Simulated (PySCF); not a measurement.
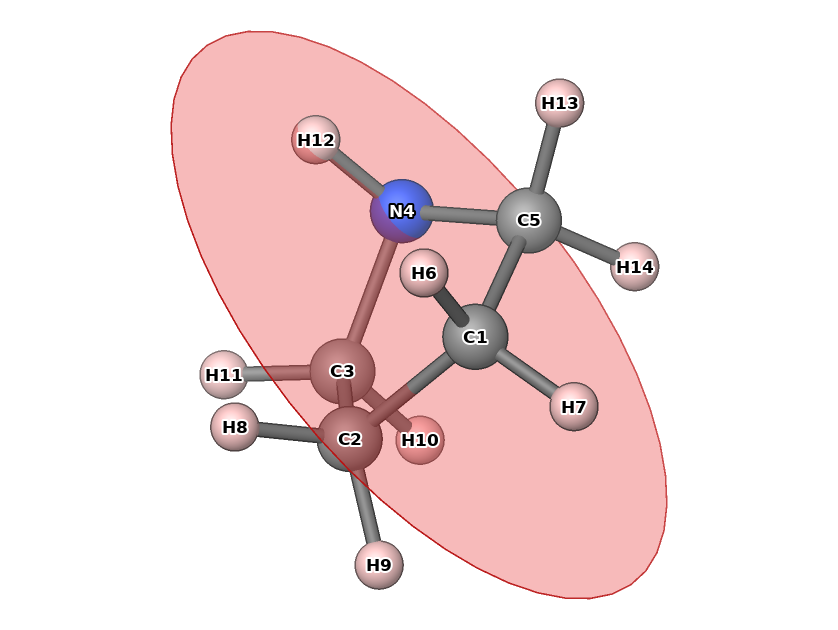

A disc through the centre of mass is drawn in. Depth is shown by fading: the farther an atom, the more it takes the colour of the background. The computed structure is the end point of a PBE0-D3(BJ)/def2-SVP optimisation. No frequency run is at hand to confirm it as a minimum.

> Is the plane of the disc a mirror plane of the structure?

Yes. The reflection leaves N4, H12 in place and moves C1 ↔ C2; C3 ↔ C5; H6 ↔ H8; H7 ↔ H9; H10 ↔ H14; H11 ↔ H13. The point group is Cs.

The PBE0-D3(BJ)/def2-SVP geometry optimisation behind this (14 atoms in its input) took 69 s on one thread (processor not recorded).
